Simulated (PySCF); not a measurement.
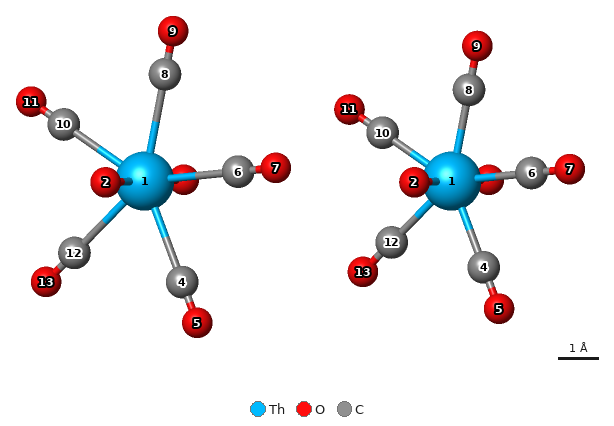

Two geometries of ThC5O7, drawn at one scale. One is the start of a relaxation, the other its converged end. Style: ball-and-stick. Shown at a tilt.

Level of theory: RKS r2SCAN, Th Stuttgart RSC 1997 with ECP60, O def2-SVP, C def2-SVP; non-relativistic Hamiltonian with scalar-relativistic core potentials; density fitting in PySCF 2.14.0. Set-up: symmetry kept (D5h).

> Which of the two is the end point?

The left one is the relaxed one. The largest moves after the best rigid fit, 0.41 Å, are those of C atoms. By element the largest moves are C 0.41 Å, O 0.39 Å. Th stays in place. Near-neighbour distances that change, for instance: C–Th 2.398 → 2.807 Å, O–Th 1.840 → 1.933 Å, C–O 1.150 → 1.132 Å. After 8 geometry steps the energy has fallen by 2.893 eV. Largest force component: 4.5 eV/Å at the start, 0.0023 eV/Å at the end. The run took 3.7 min on 4 threads of Arm Neoverse V1, with other jobs on the host, peak memory 3.1 GiB.
